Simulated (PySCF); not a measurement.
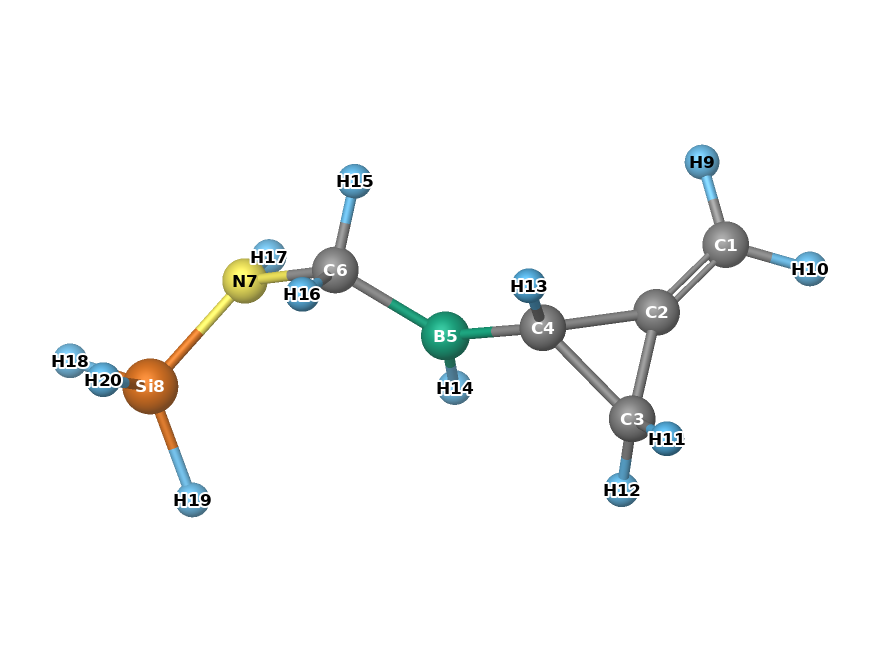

Computed geometry: GFN2-xTB optimisation. No frequency run is at hand to confirm it as a minimum. Electric field gradients from the ground-state density, PBE0/pcSseg-1 (PySCF 2.14.0), non-relativistic apart from any core potentials.

Give the largest field-gradient component, the quadrupole coupling constant and the asymmetry for 11B at B5 (Q = 40.59 mb), 14N at N7 (Q = 20.44 mb).

| atom | V_zz (a.u.) | e²qQ/h (MHz) | η |
| --- | --- | --- | --- |
| B5 | 0.589 | 5.62 | 0.05 |
| N7 | −1.043 | −5.01 | 0.37 |

The geometry is semi-empirical. Around B, Si such bond lengths and angles can be off by a tenth of an ångström or more and by several degrees, and values that hang on the shape move with them.

The PBE0/pcSseg-1 NMR shielding run behind this (20 atoms in its input) took 34 s (wall time) on one thread of Arm Neoverse V1, with a peak memory of 0.92 GiB. The host was shared, so the time is rough.
